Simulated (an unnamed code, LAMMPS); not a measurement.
# How settings change the result for glassy 58ZnO-42GeO2 (mol %) (104 atoms), part 3 of 3

One fixed geometry of glassy 58ZnO-42GeO2 (mol %) (104 atoms) is solved on a ladder of settings. A setting counts as converged where the r.m.s. difference of forces stays under 1 % of the r.m.s. force.

unnamed code; Kohn-Sham DFT, PBE, PAW (set soft_2), plane waves.

The cell: 25 Zn, 18 Ge and 61 O. The quench rate of 200 K/ps is many orders above laboratory rates. The starting topology of bonds comes from the classical model. Sampling is at Γ alone, for a cell whose shortest periodic width is 11 Å.

So far. Step 8 (Another try, on a changed input): The fault in the input: a keyword of another program (ENCUT = 400). The fix is to take the foreign keyword out. Step 9 (Other settings): Forces differ from the reference by 0 meV/Å r.m.s., 0 % of their size. The change had no effect here: energy, forces and cycles are those of the reference.

**12. Structure statistics**

Bonds and neighbours are counted at the geometry of the runs.

Density 4.57 g/cm³, 13.69 Å³ an atom.

g(r), total and by pair (bins of 0.2 Å):

| r (Å) | total | O-O | O-Zn | O-Ge | Zn-Zn | Zn-Ge | Ge-Ge |
| --- | --- | --- | --- | --- | --- | --- | --- |
| 1.60 | 0.79 | 0.00 | 0.00 | 3.88 | 0.00 | 0.00 | 0.00 |
| 1.80 | 2.07 | 0.00 | 1.16 | 8.57 | 0.00 | 0.00 | 0.00 |
| 2.00 | 1.83 | 0.00 | 6.51 | 0.00 | 0.00 | 0.00 | 0.00 |
| 2.20 | 0.40 | 0.00 | 1.43 | 0.00 | 0.00 | 0.00 | 0.00 |
| 2.40 | 0.07 | 0.05 | 0.13 | 0.09 | 0.00 | 0.00 | 0.00 |
| 2.60 | 0.53 | 1.15 | 0.11 | 0.08 | 1.34 | 0.18 | 0.00 |
| 2.80 | 1.08 | 2.71 | 0.09 | 0.06 | 1.14 | 0.48 | 0.00 |
| 3.00 | 0.89 | 1.88 | 0.20 | 0.12 | 1.61 | 0.81 | 0.00 |
| 3.20 | 1.25 | 1.61 | 0.47 | 0.20 | 3.01 | 2.80 | 4.00 |
| 3.40 | 1.35 | 1.38 | 0.90 | 0.84 | 2.06 | 3.28 | 2.15 |
| 3.60 | 0.95 | 0.92 | 0.94 | 0.90 | 1.69 | 0.88 | 0.54 |
| 3.80 | 0.98 | 0.61 | 1.46 | 1.32 | 0.63 | 0.53 | 0.25 |
| 4.00 | 0.87 | 0.67 | 1.09 | 1.28 | 0.12 | 0.70 | 0.21 |
| 4.20 | 1.02 | 0.67 | 1.29 | 1.47 | 0.70 | 0.71 | 1.19 |
| 4.40 | 1.14 | 0.49 | 1.39 | 2.23 | 0.66 | 0.59 | 1.44 |
| 4.60 | 1.06 | 0.72 | 1.54 | 1.26 | 0.51 | 0.95 | 0.67 |
| 4.80 | 1.03 | 0.88 | 1.31 | 0.96 | 0.78 | 1.04 | 0.91 |
| 5.00 | 1.08 | 1.09 | 1.08 | 0.97 | 1.15 | 1.21 | 1.25 |
| 5.20 | 0.96 | 1.25 | 0.73 | 0.67 | 1.21 | 0.89 | 1.56 |
| 5.40 | 0.97 | 1.44 | 0.48 | 0.71 | 1.05 | 1.17 | 1.21 |

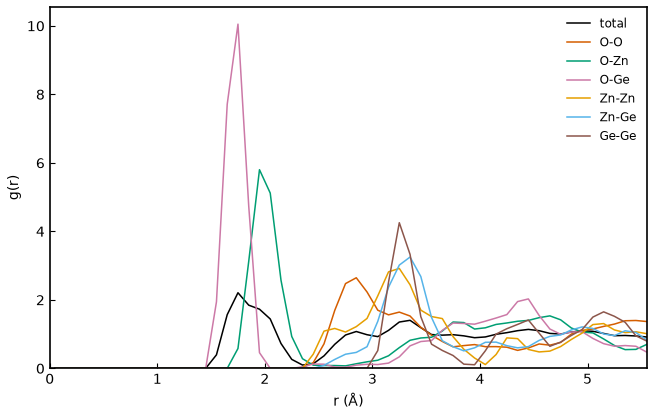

Pair distribution functions, lightly smoothed.

Bonds by pair of elements; cutoffs follow the first minimum of g(r), held within bounds set by covalent radii, and pairs that aren't listed don't count as bonded:

| pair A-B | cutoff (Å) | bonds | mean length (Å) | spread (Å) | shortest (Å) | B about A | A about B |
| --- | --- | --- | --- | --- | --- | --- | --- |
| O-Zn | 2.48 | 100 | 2.01 | 0.106 | 1.86 | 1.64 | 4 |
| O-Ge | 2.17 | 72 | 1.73 | 0.05 | 1.64 | 1.18 | 4 |

How many atoms have how many bonded neighbours:

| element | mean | 2 | 3 | 4 |
| --- | --- | --- | --- | --- |
| Ge | 4 | 0 | 0 | 18 |
| O | 2.82 | 18 | 36 | 7 |
| Zn | 4 | 0 | 0 | 25 |

Bond angles (no mean is given where the spread exceeds 20°):

| angle | count | mean (°) | spread (°) |
| --- | --- | --- | --- |
| O-Zn-O | 150 | 109 | 17.1 |
| O-Ge-O | 108 | 109 | 8.9 |
| Ge-O-Zn | 77 | 125 | 17.1 |
| Zn-O-Zn | 72 | 107 | 17.9 |
| Ge-O-Ge | 19 | 145 | 14.4 |

Oxygen atoms by the number of network formers (Si, P, Ge, B, Al, As, Ga) bound to them:

| network formers bound to O | O atoms | per cent |
| --- | --- | --- |
| 0 | 8 | 13.1 |
| 1 | 34 | 55.7 |
| 2 | 19 | 31.1 |

Network units: each former by its oxygen neighbours and how many of them bridge to another former:

| former | O neighbours | bridging O | atoms |
| --- | --- | --- | --- |
| Ge | 4 | 0 | 1 |
| Ge | 4 | 1 | 3 |
| Ge | 4 | 2 | 7 |
| Ge | 4 | 3 | 7 |

Bond length by coordination (bonds to H left out):

| element | coordination | atoms | mean bond length (Å) |
| --- | --- | --- | --- |
| O | 2 | 18 | 1.76 |
| O | 3 | 36 | 1.91 |
| O | 4 | 7 | 2.00 |

Rings of the network by King's shortest-path rule, up to 12 atoms, one path for each pair of neighbours; H, halogens, alkali and alkaline-earth atoms are left out, and the last column divides by all other atoms, bonded or not:

| ring size (atoms) | rings | per network atom |
| --- | --- | --- |
| 4 | 13 | 0.125 |
| 6 | 30 | 0.288 |
| 8 | 56 | 0.538 |
| 10 | 30 | 0.288 |
| 12 | 6 | 0.058 |

First main peaks of g(r), for some of the pairs, lie near 2.8 Å (O-O), 2.0 Å (O-Zn), 1.7 Å (O-Ge), 3.3 Å (Zn-Ge) and 3.3 Å (Ge-Ge). Counting bonds as in the table, all Ge atoms have 4, 59 % of O atoms have 3 and all Zn atoms have 4 bonded neighbours. The O-Zn-O angle averages 109° with a spread of 17°. Counting bonds to Ge alone, not to Zn, 31 % of the oxygens join two of these atoms and 56 % one; 13 % join none. Rings of 8 atoms are the most common (41 % of those counted); sizes run from 4 to 12, where the search stops.

The surroundings of O103, which has 4 bonded neighbours where the commonest count for O is 3, nearest first, numbered as they follow in the input and with coordinates relative to it.

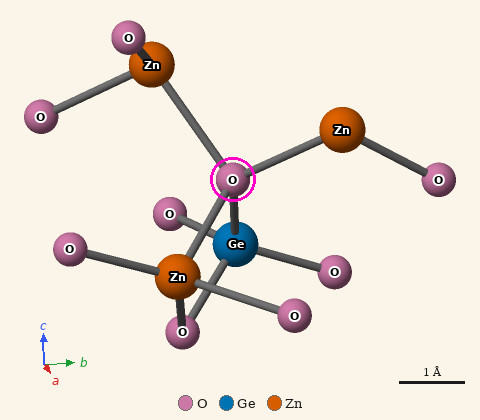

The atoms of the table, within 3.3 Å (arrows a, b, c point along x, y, z); some may hide others; the central atom is ringed.

| atom | x | y | z | distance (Å) | bonds | Löwdin charge (e) | Fx | Fy | Fz (eV/Å) |
| --- | --- | --- | --- | --- | --- | --- | --- | --- | --- |
| O103 | 0.00 | 0.00 | 0.00 | 0.00 | 4 | -1.03 | 0.69 | 0.37 | 2.58 |
| Ge38 | -1.21 | 0.19 | -1.27 | 1.77 | 4 | 1.50 | 0.79 | 0.47 | -1.10 |
| Zn12 | 1.18 | -1.05 | -1.24 | 2.01 | 4 | 1.47 | 0.81 | -0.60 | -0.35 |
| Zn21 | 1.05 | 1.57 | 0.93 | 2.10 | 4 | 1.47 | -0.40 | -0.40 | 0.32 |
| Zn18 | -0.57 | -1.15 | 1.75 | 2.17 | 4 | 1.46 | -1.00 | -0.04 | -0.65 |
| O95 | -0.32 | -0.78 | -2.44 | 2.58 | 3 | -1.00 | 0.51 | -0.54 | -1.44 |
| O52 | -2.64 | -0.62 | -1.05 | 2.91 | 3 | -0.97 | -3.23 | -0.55 | 0.73 |
| O51 | -1.50 | 1.77 | -1.84 | 2.96 | 3 | -1.00 | -0.61 | 1.65 | -0.62 |
| O80 | 2.55 | 0.57 | -1.65 | 3.09 | 3 | -0.83 | -1.31 | -0.89 | -0.98 |
| O55 | 0.61 | 3.12 | -0.02 | 3.18 | 4 | -1.23 | -0.11 | 0.79 | -1.19 |
| O104 | -1.45 | -2.77 | 0.83 | 3.23 | 4 | -1.25 | -0.23 | 1.26 | 0.80 |
| O58 | 1.07 | -1.74 | 2.53 | 3.25 | 3 | -1.00 | -1.18 | -0.56 | -2.73 |
| O46 | 1.63 | -2.78 | -0.64 | 3.29 | 4 | -1.21 | -0.39 | 0.08 | 0.66 |

The column of bonds counts only the pairs O-Zn within 2.48 Å, O-Ge within 2.17 Å; other neighbours, such as metal atoms beside each other in a compound, aren't counted, and periodic images can show an atom twice.

**13. Summary of results**

| Item | Value |
| --- | --- |
| free energy per atom | -1873.8895 eV/atom |
| pressure | 6.887 GPa |
| r.m.s. force component | 1.16 eV/Å |
| gap (highest filled to lowest empty level) | 0.9619 eV |
| wall time of the 6 DFT runs | 4 min |

What this shows: Tightening the reference moves its forces by 0.13 % with a cutoff of 500 eV and 9.0e-4 % with the preset high at the same cutoff, within the tolerance. No finished run tests a denser k-mesh on its own, so convergence there is open. Scf.occupations.method = "methfessel_paxton" and scf.occupations.width = 0.001 had no effect here: forces stay within 0.002 meV/Å and the energy within 0.002 meV/atom. Among the changes of functional, dispersion, potentials or spin set against this reference, functional revPBE moves the forces most, by 36 meV/Å r.m.s. (3.1 %).

Between filled and empty levels lie 0.962 eV (at Γ alone); a semilocal functional tends to put such gaps too low. In a disordered cell it changes from sample to sample, and tail or defect levels can set it. Counting bonds as in the table, all Ge atoms have 4, 59 % of O atoms have 3 and all Zn atoms have 4 bonded neighbours.

Caveats: The force components of 1.2 eV/Å r.m.s. reflect the temperature of the frame as well as the gap between the generating potential and DFT. The pressure of 6.9 GPa is that of one thermal frame, in which the classical model's bond lengths enter as well as the volume, without the kinetic term.

Measured cost of this study's runs, whether or not they are used above (Zn25Ge18O61, 104 atoms), on shared hosts:

| program | run | level | k-mesh | cutoff | hardware | runs | wall time |
| --- | --- | --- | --- | --- | --- | --- | --- |
| unnamed code | SCF and DOS | PBE | 1×1×1 | 420 eV | 4 threads of Arm Neoverse V2 | 3 | 35 to 44 s each |
| unnamed code | SCF and DOS | PBE+D4 | 1×1×1 | 420 eV | 4 threads of Arm Neoverse V2 | 1 | 37 s |
| unnamed code | SCF and DOS | PBE | 1×1×1 | 500 eV | 4 threads of Arm Neoverse V2 | 1 | 48 s |
| unnamed code | SCF and DOS | revPBE | 1×1×1 | 420 eV | 4 threads of Arm Neoverse V2 | 1 | 38 s |

[Hosts, paths, dates, database ids (printed as entryN), source tags and the programs' standing remarks are cut or masked in the printed files.]
